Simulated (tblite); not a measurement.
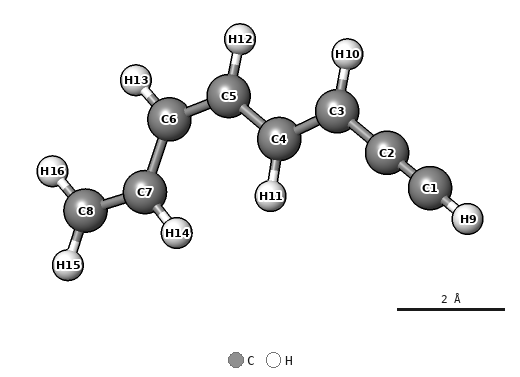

Fig. 1: The input geometry (ball-and-stick view, seen at a tilt; atoms are numbered from 1 in the order of the input). Bond lengths as drawn: C–C 1.20 to 1.44 Å and C–H 1.05 to 1.08 Å.

# Molecular dynamics of C$_{8}$H$_{8}$

System: C$_{8}$H$_{8}$.
Method: GFN2-xTB Langevin dynamics, gas phase (tblite 0.8.0).

**Input file**
```
{"job": {"kind": "md", "xc": "GFN2-xTB", "basis": "xTB", "temperature": 300, "steps": 2000, "every": 50}, "charge": 0, "multiplicity": 1}
C      3.798281    -2.048062    -0.287404
C      3.084560    -1.099162    -0.094726
C      2.258313     0.011085     0.133166
C      0.915911    -0.037848     0.041739
C      0.082946     1.101439     0.277300
C     -1.263985     1.140224     0.209173
C     -2.140652     0.047479    -0.115695
C     -3.466792     0.171400    -0.159433
H      4.420142    -2.875905    -0.455435
H      2.761950     0.934329     0.394763
H      0.445936    -0.974901    -0.220936
H      0.607473     2.014078     0.536362
H     -1.759446     2.080909     0.416356
H     -1.690687    -0.911071    -0.332258
H     -4.109874    -0.656095    -0.404239
H     -3.951674     1.111044     0.049855
```

The first line tells a small driver script what to run in tblite; the rest is the geometry in Å.

Run on 1 CPU thread, shared host.

Command:
```bash
OMP_NUM_THREADS=1 python <driver script> task.json out
```

**The program's output**
```
t/fs     T/K      E/eV
    0.0   244.0   -572.92800
   25.0   128.5   -572.57176
   50.0   186.2   -572.65574
   75.0   153.9   -572.52428
  100.0   203.9   -572.51642
  125.0   182.2   -572.51408
  150.0   203.2   -572.51987
  175.0   178.9   -572.36633
  200.0   243.8   -572.40160
  225.0   332.4   -572.49173
  250.0   285.7   -572.40186
  275.0   375.3   -572.57777
  300.0   273.9   -572.32846
  325.0   299.1   -572.39375
  350.0   399.8   -572.42404
  375.0   325.2   -572.43878
  400.0   262.0   -572.48913
  425.0   250.5   -572.41132
  450.0   203.6   -572.36738
  475.0   325.8   -572.51632
  500.0   345.5   -572.49916
  525.0   252.4   -572.45495
  550.0   297.5   -572.32343
  575.0   339.6   -572.57487
  600.0   307.9   -572.40062
  625.0   357.7   -572.39287
  650.0   378.1   -572.32677
  675.0   289.7   -572.19465
  700.0   306.1   -572.16291
  725.0   348.9   -572.37711
  750.0   271.7   -572.30146
  775.0   272.9   -572.35746
  800.0   207.4   -572.13353
  825.0   343.0   -572.50297
  850.0   245.0   -572.48944
  875.0   256.9   -572.32665
  900.0   361.1   -572.41830
  925.0   360.3   -572.27493
  950.0   369.7   -572.39266
  975.0   351.4   -572.30660
 1000.0   352.2   -572.47198
```

**Trajectory as extended XYZ (Å, eV, eV/Å), 13 of the 41 frames kept, from step=0 to step=40**
```
16
Properties=species:S:1:pos:R:3:forces:R:3 step=0 time_fs=0.0 energy=-572.92800 temperature=244.0
C     3.7983   -2.0481   -0.2874    0.0003  -0.0003  -0.0001
C     3.0846   -1.0992   -0.0947   -0.0027   0.0028   0.0027
C     2.2583    0.0111    0.1332   -0.0062  -0.0017   0.0023
C     0.9159   -0.0378    0.0417   -0.0040   0.0009  -0.0060
C     0.0829    1.1014    0.2773    0.0000  -0.0022   0.0040
C    -1.2640    1.1402    0.2092    0.0031   0.0040  -0.0005
C    -2.1407    0.0475   -0.1157    0.0048   0.0032   0.0003
C    -3.4668    0.1714   -0.1594    0.0020   0.0007  -0.0003
H     4.4201   -2.8759   -0.4554    0.0009   0.0027  -0.0006
H     2.7620    0.9343    0.3948    0.0025  -0.0048  -0.0030
H     0.4459   -0.9749   -0.2209    0.0089  -0.0042   0.0005
H     0.6075    2.0141    0.5364   -0.0048  -0.0020  -0.0010
H    -1.7594    2.0809    0.4164   -0.0006  -0.0007  -0.0007
H    -1.6907   -0.9111   -0.3323    0.0001   0.0008   0.0018
H    -4.1099   -0.6561   -0.4042   -0.0004   0.0004  -0.0002
H    -3.9517    1.1110    0.0499   -0.0040   0.0004   0.0006
16
Properties=species:S:1:pos:R:3:forces:R:3 step=3 time_fs=75.0 energy=-572.52428 temperature=153.9
C     3.8216   -1.9466   -0.1454   -0.3510   0.1668   0.0888
C     2.9356   -1.1678    0.0694   -0.0411  -0.3234  -0.2332
C     2.0008   -0.1533    0.1672    1.9850   1.5204  -0.4614
C     0.6893   -0.1948    0.1193   -0.6708   0.8251   0.4496
C    -0.0513    1.0189    0.3203   -1.3702  -0.2015  -0.3655
C    -1.4085    1.0910    0.2206    0.4768  -0.0890  -0.3242
C    -2.2800    0.0599   -0.2751   -1.1049  -0.0293   0.8356
C    -3.6376    0.1506   -0.2397    2.3663   0.4072  -0.1626
H     4.4949   -2.6965   -0.3358    0.7390  -0.6714  -0.0717
H     2.4381    0.8430    0.0667    0.2632  -0.0367   0.4794
H     0.2900   -1.1605    0.0497   -1.1778  -0.8701   0.0263
H     0.4675    1.9468    0.5664    0.1142  -0.5239   0.0304
H    -1.8931    2.0123    0.4769   -0.1253   0.3771   0.0587
H    -1.7940   -0.8578   -0.5362   -0.0300  -0.3139  -0.3092
H    -4.2344   -0.6505   -0.5946   -0.4956  -0.1382  -0.0531
H    -4.0214    1.1041    0.0661   -0.5778  -0.0991   0.0120
16
Properties=species:S:1:pos:R:3:forces:R:3 step=7 time_fs=175.0 energy=-572.36633 temperature=178.9
C     3.6460   -1.8893   -0.2030    0.5211  -0.7499  -0.7335
C     2.9159   -1.0645    0.2871   -0.4779  -0.3576  -0.6233
C     1.8773   -0.1597    0.5565    1.4067   0.5514   0.4041
C     0.5936   -0.2594    0.2391   -0.9027  -0.4620  -0.4903
C    -0.2876    0.8056    0.5211   -1.8196   1.3892   0.6490
C    -1.6414    0.8542    0.3713    0.7085  -1.9496  -1.4741
C    -2.5136   -0.0566   -0.3364   -1.2365  -1.0364  -0.9072
C    -3.8251    0.2461   -0.5163    0.4130  -0.1022   0.0696
H     4.2612   -2.6031   -0.7458   -0.4862   0.8514   0.9422
H     2.1733    0.7965    0.9735    0.2482  -0.0357   0.2477
H     0.1510   -1.1192   -0.2534    0.2299  -0.0455   0.1601
H     0.0135    1.7511    0.9965    0.8225  -0.6855  -0.1238
H    -2.1822    1.7088    0.6207   -0.4382   1.3203   0.6717
H    -2.2302   -1.0354   -0.8514    0.2474   1.4435   1.0377
H    -4.4986   -0.4142   -1.0759    0.4305   0.3910   0.3316
H    -4.2865    1.1616   -0.1239    0.3334  -0.5225  -0.1617
16
Properties=species:S:1:pos:R:3:forces:R:3 step=10 time_fs=250.0 energy=-572.40186 temperature=285.7
C     3.5135   -1.9203   -0.1516   -0.4584   0.4939   0.3702
C     2.6319   -1.2072    0.2565   -0.0866  -0.0398  -0.0867
C     1.6765   -0.3181    0.7845    1.0538   0.7185   0.9202
C     0.4234   -0.1396    0.3688   -0.8053  -0.2102  -0.1436
C    -0.5652    0.8175    0.8240    0.8023   1.6295   1.0634
C    -1.8545    0.9513    0.4053    0.7636  -0.5374  -0.2724
C    -2.4644   -0.1057   -0.3772    2.9074  -0.8951   1.1241
C    -3.6816   -0.1382   -0.8205   -2.3343  -0.2942  -0.9313
H     4.3471   -2.4809   -0.4069    0.2813  -0.3767  -0.2767
H     2.1185    0.2971    1.5818   -0.3052  -0.1299  -0.1462
H     0.1869   -0.8236   -0.4292   -0.5423   0.0187  -0.2784
H    -0.1454    1.6232    1.5710   -0.7252  -1.4258  -1.4416
H    -2.4422    1.8430    0.5793    0.1083  -0.1386   0.3516
H    -1.7499   -0.9845   -0.4253   -1.2507   0.8721  -0.4930
H    -4.1257   -0.9357   -1.4086    0.4125  -0.1165   0.2012
H    -4.4115    0.6314   -0.6352    0.1786   0.4316   0.0392
16
Properties=species:S:1:pos:R:3:forces:R:3 step=13 time_fs=325.0 energy=-572.39375 temperature=299.1
C     3.2283   -1.9609    0.2104   -1.7655   1.9964   0.7354
C     2.4613   -1.0834    0.5665    0.1788  -0.7772  -0.3193
C     1.4298   -0.2078    1.0224    0.3726  -0.7301  -1.0180
C     0.2899    0.0132    0.3161    1.7072  -0.7725  -0.0064
C    -0.7749    0.7610    0.8658    0.2903  -0.4561   0.6990
C    -2.0470    0.5286    0.5360   -0.9492   1.6589   0.5556
C    -2.6673   -0.3048   -0.4319   -0.5425  -1.1824  -0.3700
C    -3.9423   -0.0639   -0.7669    0.7051  -0.6109  -1.2016
H     3.8586   -2.6641   -0.1821    0.7962  -0.7106  -0.3016
H     1.5878    0.1885    2.0002   -0.0325   0.3337   0.4284
H     0.2153   -0.4605   -0.6713   -0.2096   0.2881   0.4875
H    -0.5596    1.3543    1.7690   -0.0576  -0.0681  -0.7105
H    -2.7277    1.2595    0.9966   -0.1431  -0.4862  -0.0454
H    -2.1879   -1.2429   -0.7569   -0.0123   0.7625  -0.0296
H    -4.5104   -0.4716   -1.5893    0.3489  -0.7755   0.1733
H    -4.4167    0.7916   -0.4313   -0.6868   1.5298   0.9232
16
Properties=species:S:1:pos:R:3:forces:R:3 step=17 time_fs=425.0 energy=-572.41132 temperature=250.5
C     3.0571   -1.8843    0.4311   -0.4844   0.3478   0.0853
C     2.2171   -1.0784    0.7103   -0.8408   1.4424   1.2359
C     1.2575   -0.1701    1.2770   -0.7839  -1.1149  -1.5418
C     0.0122   -0.2439    0.7136   -0.5148   1.0510   1.9253
C    -1.1744    0.4091    1.3376    0.0369   0.2601  -1.1043
C    -2.4283    0.4572    0.7865    1.3177  -0.3922   0.2667
C    -2.9071   -0.0519   -0.4741   -1.3706  -0.1924   1.0375
C    -4.2185   -0.3626   -0.5581    1.0553   0.0403  -1.4683
H     3.5377   -2.7129    0.0848    0.9340  -0.9187  -0.4694
H     1.4637    0.4530    2.1290    0.2406  -0.0623  -0.0298
H    -0.1445   -0.9127   -0.1131   -0.1471   0.0789  -0.1443
H    -1.0483    0.9929    2.2718    0.2146  -0.7384  -0.5958
H    -3.2623    0.8253    1.3519    0.0851   0.3544   0.5488
H    -2.2658   -0.1693   -1.3117    0.4229  -0.1823  -0.3552
H    -4.5658   -0.7221   -1.5233   -0.2163  -0.0165   0.3066
H    -4.9543   -0.2493    0.2061    0.0508   0.0430   0.3029
16
Properties=species:S:1:pos:R:3:forces:R:3 step=20 time_fs=500.0 energy=-572.49916 temperature=345.5
C     3.1794   -1.6913    0.2875    0.9796  -0.0588  -0.4744
C     2.1808   -1.1826    0.7039   -0.7987   0.2656   0.3001
C     1.0458   -0.6049    1.2878    1.2812   0.0626   1.3731
C    -0.0727   -0.2630    0.6677    0.8978  -1.0487  -1.3187
C    -1.1235    0.3828    1.2646   -2.3129   0.5899   0.7507
C    -2.4384    0.3438    0.9556    0.2601   0.5959   0.1839
C    -2.9919   -0.3734   -0.1504   -1.6948  -0.0427   0.1208
C    -4.2403   -0.1165   -0.6071    1.4542  -0.1119   0.0882
H     4.1169   -1.9027   -0.1426   -0.1637  -0.2568   0.0654
H     1.1697   -0.3634    2.3542   -0.0087  -0.0381  -0.3616
H    -0.1757   -0.5819   -0.3334   -0.1674  -0.2468  -1.1050
H    -0.8983    0.9336    2.1267    0.4594   0.6688   1.2757
H    -3.1006    0.9220    1.6128    0.0831  -0.1962  -0.5615
H    -2.4457   -1.2383   -0.4561    0.2280  -0.2667  -0.4374
H    -4.6798   -0.6992   -1.4085   -0.0311   0.3352   0.2805
H    -4.6862    0.7943   -0.2399   -0.4661  -0.2513  -0.1797
16
Properties=species:S:1:pos:R:3:forces:R:3 step=23 time_fs=575.0 energy=-572.57487 temperature=339.6
C     3.2939   -1.7524    0.4150    0.1099  -0.0529  -0.3650
C     2.2902   -1.1360    0.6715   -0.0181  -0.4884  -0.3533
C     1.1338   -0.5251    1.1680   -0.2356   0.2974  -0.2546
C    -0.0603   -0.3098    0.5549    1.0173   0.3901   1.3241
C    -1.0946    0.4074    1.3113    0.4499  -0.9489  -2.5594
C    -2.3185    0.6124    0.7952   -0.8538   0.1914   1.2792
C    -2.9667    0.0525   -0.3511    0.8472  -0.8454  -0.4517
C    -4.2883    0.0108   -0.4511   -0.5935  -0.6345  -1.8474
H     4.1430   -2.2562    0.0315   -0.2301   0.2089   0.2421
H     1.3247   -0.1685    2.1623   -0.3010   0.2072   0.5113
H    -0.1268   -0.6382   -0.4711   -0.5668   0.0821   0.1172
H    -0.8210    0.8375    2.2351    0.2520   0.1803   0.7125
H    -3.0383    1.1007    1.4702    0.2822   0.0970  -0.3292
H    -2.3584   -0.5085   -1.1025   -0.4817   0.6988   0.6656
H    -4.7323   -0.4745   -1.3529    0.2969   0.3941   0.9050
H    -5.0045    0.4602    0.1970    0.0252   0.2227   0.4038
16
Properties=species:S:1:pos:R:3:forces:R:3 step=27 time_fs=675.0 energy=-572.19465 temperature=289.7
C     3.2883   -1.9536    0.5489    1.4707  -0.3045  -1.2894
C     2.3611   -1.2091    0.7377    1.4390  -0.5821  -0.3162
C     1.3805   -0.3757    1.1740   -2.0380   0.0071   0.5824
C     0.1931   -0.2784    0.5230   -0.5185   1.1576   1.9784
C    -0.8444    0.5078    1.1568    0.8696   0.5231  -0.0714
C    -2.1159    0.6846    0.7988   -0.8127  -1.5114  -1.3194
C    -2.8565   -0.1793   -0.1911   -1.1423   1.4363   1.3529
C    -4.1349    0.1483   -0.4739    0.6220   1.5197   0.1235
H     4.1539   -2.3468    0.0186   -1.0222   0.0592   0.8924
H     1.4630   -0.0001    2.2070    0.0448   0.1199  -0.6752
H    -0.1199   -0.6702   -0.3983    0.4007  -0.7065  -0.9704
H    -0.5251    1.1650    1.9562    0.3020  -0.1185   0.1720
H    -2.6363    1.4501    1.3639   -0.4708  -0.2924  -0.4363
H    -2.5237   -1.1534   -0.5262    0.5180   0.3360   0.2027
H    -4.7439   -0.4461   -1.1410   -0.0054   0.1988   0.2149
H    -4.5134    1.1873   -0.1657    0.3432  -1.8425  -0.4408
16
Properties=species:S:1:pos:R:3:forces:R:3 step=30 time_fs=750.0 energy=-572.30146 temperature=271.7
C     3.2593   -1.8924    0.5109   -1.4873   0.3353   0.8860
C     2.3837   -1.2262    1.0382    1.1861  -0.6284  -0.5779
C     1.4162   -0.3279    1.5231    0.5909  -0.4156  -1.2063
C     0.2068   -0.3379    0.9086    0.5233   1.2434   1.5362
C    -0.7712    0.5652    1.4700    1.6525   0.2716  -0.1147
C    -2.0493    0.5944    1.1353   -0.6202   1.0079   0.6540
C    -2.6552   -0.1299    0.1051   -1.9433   0.2254  -0.8536
C    -3.8983    0.1192   -0.3243   -0.2872   1.7236   0.4588
H     3.7319   -2.7791    0.2165    0.4443   0.1351  -0.1868
H     1.7727    0.3871    2.2554   -0.4883  -0.1652   0.1091
H     0.0154   -0.9838    0.0739   -0.1959  -0.1567   0.1380
H    -0.4006    1.3619    2.1450   -0.1065  -0.9163  -0.1715
H    -2.6380    1.3228    1.6866   -0.3953  -0.1424  -0.2972
H    -2.1943   -0.8037   -0.5434    1.3671  -1.2639  -0.0861
H    -4.3029   -0.3857   -1.1708   -0.2838  -0.1142  -0.1879
H    -4.4248    1.0286    0.0426    0.0436  -1.1395  -0.1003
16
Properties=species:S:1:pos:R:3:forces:R:3 step=33 time_fs=825.0 energy=-572.50297 temperature=343.0
C     3.1995   -1.7563    0.5144   -0.2142   0.9542   0.3147
C     2.4679   -0.9571    1.0687    1.4014  -1.6462  -0.8491
C     1.5459   -0.2032    1.7656   -0.4079   0.9200  -0.0112
C     0.2589   -0.1836    1.3786   -0.6483  -0.8604  -0.5964
C    -0.8555    0.5338    1.9258    2.0751   1.1184   0.5247
C    -2.0831    0.6409    1.4369   -1.6230   0.6867   0.7208
C    -2.5882    0.1208    0.2209   -0.4718  -0.5866  -0.1005
C    -3.8372    0.1387   -0.2305   -1.3456   0.6973   0.3789
H     3.9899   -2.2218   -0.0155   -0.3880  -0.0208   0.1710
H     1.9850    0.4905    2.4595   -0.1653   0.1183   0.4665
H     0.0361   -0.9086    0.5691   -0.1031   0.4816   0.5129
H    -0.6493    1.2931    2.7051    0.2695  -0.9686   0.0247
H    -2.7453    1.2159    2.1117   -0.0711  -0.2393  -0.8386
H    -1.8876   -0.4015   -0.3862    0.6111  -0.2041  -0.3973
H    -4.0876   -0.2689   -1.1973    0.0263  -0.0298   0.0763
H    -4.7029    0.6073    0.3023    1.0548  -0.4207  -0.3973
16
Properties=species:S:1:pos:R:3:forces:R:3 step=37 time_fs=925.0 energy=-572.27493 temperature=360.3
C     3.7636   -1.2714    0.7964   -0.0991   0.0233  -0.2485
C     2.6746   -0.8566    1.1041    0.0815  -0.4429   0.2624
C     1.5031   -0.5132    1.7662   -1.0870   1.5887   1.1072
C     0.3189   -0.1324    1.2345    1.0079  -0.4889  -3.0442
C    -0.8157    0.3989    1.8214    0.1384   0.5651   3.5608
C    -2.0245    0.6696    1.3482   -0.6466   0.2034  -1.2302
C    -2.4734    0.4387   -0.0064   -1.8642  -0.1495   0.5135
C    -3.8306    0.5065   -0.1164    2.4105  -0.2339  -2.4361
H     4.6536   -1.5906    0.3461    0.1139   0.0309  -0.0061
H     1.5567   -0.2452    2.8398    0.4180  -0.6862  -0.3630
H     0.1844   -0.1383    0.1369    0.4519  -0.5139   0.3009
H    -0.6836    0.6092    2.9055   -0.0970  -0.0925  -0.3810
H    -2.8310    1.1059    1.9543    0.7910  -0.2841   0.0556
H    -1.8511    0.1171   -0.8506   -0.2308   0.3148   0.6785
H    -4.2211    0.3959   -1.1257   -0.4674  -0.0912   0.5106
H    -4.4200    0.7818    0.6951   -0.9210   0.2569   0.7195
16
Properties=species:S:1:pos:R:3:forces:R:3 step=40 time_fs=1000.0 energy=-572.47198 temperature=352.2
C     3.8670   -0.8697    0.8552    0.4495   0.1678   0.2817
C     2.7134   -0.6295    1.1266    0.3888  -0.4538   0.1339
C     1.4251   -0.4462    1.6586    0.1236   0.3193   0.0024
C     0.3108   -0.0627    0.9959   -0.1784   0.5550   1.1053
C    -0.8035    0.3366    1.8672   -0.1620  -0.3410  -2.0056
C    -2.0169    0.7462    1.4418   -1.6636   0.5692   1.5747
C    -2.5815    0.8552    0.1059    1.8130  -1.0351   0.8991
C    -3.7580    1.3607   -0.1708   -0.1094  -0.2288  -2.2251
H     4.9342   -0.9637    0.7525   -0.9827   0.0358  -0.2231
H     1.3966   -0.5112    2.7691    0.0457  -0.0504  -0.8415
H     0.2832    0.0891   -0.0861   -0.0454  -0.1946   0.5518
H    -0.5870    0.2585    2.9078   -0.0876   0.0583   0.4629
H    -2.7988    1.0293    2.2533    1.3830  -0.3499  -1.1523
H    -1.9595    0.3621   -0.6350   -0.2116   0.3065  -0.2736
H    -4.1065    1.3713   -1.2065    0.1099  -0.0540   0.3038
H    -4.4173    1.8035    0.4871   -0.8727   0.6959   1.4056
```

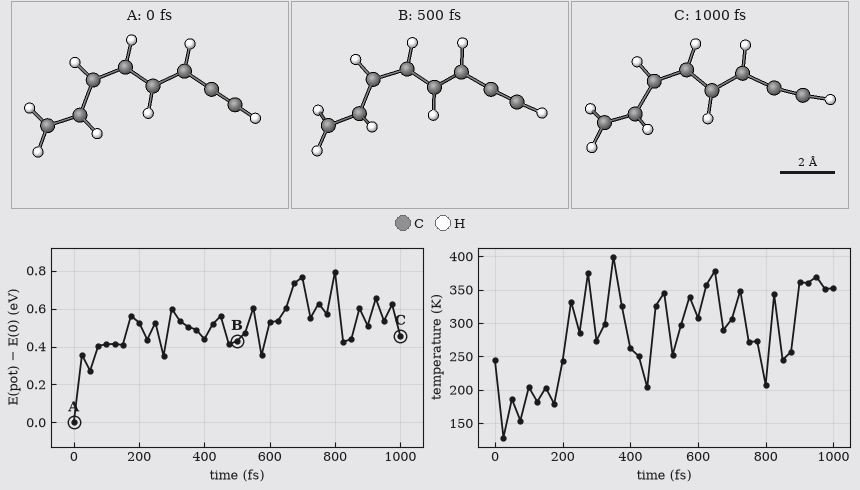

Fig. 2: Frames of the molecular dynamics (ball-and-stick, seen at an oblique angle) above the curves, on which the letters mark them. The trajectory kept here has 41 frames over 1000 fs. The temperature starts at 244 K, ranges from 128 to 400 K and averages 315 K over the second half. The potential energy ends 0.456 eV above its first value. After an unweighted best fit of the last frame on the first, the root-mean-square displacement is 0.34 Å, and H9 has moved furthest (0.82 Å).

**Key numbers**

| quantity | value |
| --- | --- |
| outcome | finished |
| mean temperature over the second half | 315 K |
| trajectory | 41 frames kept, 1000 fs |
| wall time | 11 s |
| peak memory | 0.18 GiB |

Hardware: one thread of Arm Neoverse V1. The machine was shared with other jobs.
